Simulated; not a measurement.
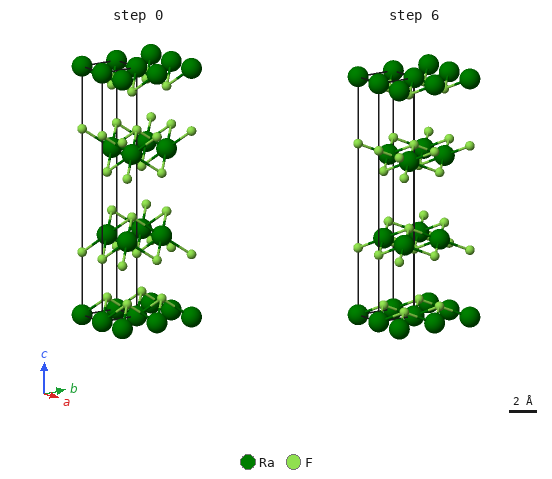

The structure of crystalline RaF2 (built on the CdCl2 type) (coarse preliminary run) before (left) and after (right) a relaxation, at one scale.

The picture is a ball-and-stick view of the conventional cell (3 times the calculation's cell), repeated 2 × 2 × 1 with one cell outlined, seen slightly off an axis. Lengths and directions refer to the drawn axes.

Method: DFT PBEsol, scalar-relativistic, plane waves, PAW.

Input
```yaml
crystal:
  lattice:
    - [2.1103136713, 1.2183901662, 6.3802730219]
    - [-2.1103136713, 1.2183901662, 6.3802730219]
    - [0.0, -2.4367803324, 6.3802730219]
  atoms:
    - { symbol: Ra, position: [0.0, 0.0, 0.0] }
    - { symbol: F, position: [0.252, 0.252, 0.252] }
    - { symbol: F, position: [0.748, 0.748, 0.748] }
basis:
  ecutwfc: 600
  ecutrho_ratio: 5
kpoints:
  mp_grid: { grid: [6, 6, 6] }
hamiltonian:
  xc: pbesol
scf:
  occupations: { method: gaussian, width: 0.05 }
output:
  forces: true
  stress: true
  eigenvalues: true
relax:
  f_tol: 0.04
  max_steps: 40
  cell: { stress_tol: 0.4, fix: [volume] }
```

Question: What changed between the two?

Answer: The largest moves relative to the cell, 0.53 Å, are those of F2 and F3. F3 goes along −c. Ra stays in place. The drawn cell changes at constant volume: a = b 4.221 → 4.313 Å (+2.2 %), c 19.141 → 18.333 Å (−4.2 %). Near-neighbour distances that change, for instance: Ra1–F2 2.892 → 2.668 Å. Among the angles between lasting bonds that change: Ra1–F3–Ra1 93.7° → 107.9°, F2–Ra1–F3 86.3° → 72.1°, F2–Ra1–F2 93.7° → 107.9°. The space group stays R-3m (No. 166). Over 5 accepted moves (6 points after the start) the energy falls by 0.980 eV per cell of the calculation. Largest force component: 1.7 eV/Å at the start, 0.0048 eV/Å at the end. Pressure: −5.44 GPa at the start and −0.32 GPa at the end. At 1 point the geometry stayed and the basis and grid were re-selected for the new cell (energy shift of less than 0.05 meV per cell of the calculation at most each time).

The PBEsol fixed-volume relaxation behind this (3 atoms in its input) needed 17 s on 4 threads (processor not recorded). The program was a development build.
